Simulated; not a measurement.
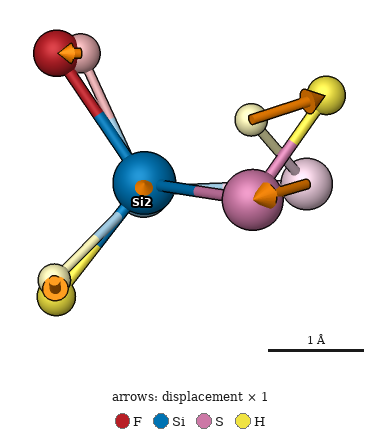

This is a relaxation of SiH$_{2}$SF (multiplicity 2) (coarse preliminary run). The starting structure is drawn faded, the final one solid; orange arrows show the displacements, at their true length. The two geometries are superimposed by the best rigid fit.

The picture is a ball-and-stick view, seen from a free direction.

The start comes from a force field.

Level of theory: UKS PBE-D4/def2-SVP. Settings: force threshold 0.03 eV/Å; at most 200 steps.

**What did the optimiser do to the structure, and how much energy did it gain?**

Over 22 accepted moves (23 points after the start) the energy falls by 21.6 kJ/mol. The largest force component goes from 1.7 to 0.012 eV/Å. The line search rejected the trial step at point 13 of the run, counted from 0. The forces were under the threshold at step 4 (counted from 0), but the run went on from there. The atom that moves furthest after the best rigid fit is an H atom (0.97 Å). By element the largest moves are H 0.97 Å, S 0.94 Å, F 0.27 Å, Si 0.18 Å. Among the contacts that change: F–Si 1.590 → 1.648 Å, S–Si 2.123 → 2.153 Å, H–Si 1.496 → 1.513 Å, H–S 1.350 → 1.364 Å. Among the angles between lasting bonds that change: F–Si–S 106.9° → 112.4°. Among other motions, groups turn about S–Si by about 110°. The run took roughly 60 core-seconds on a shared host.
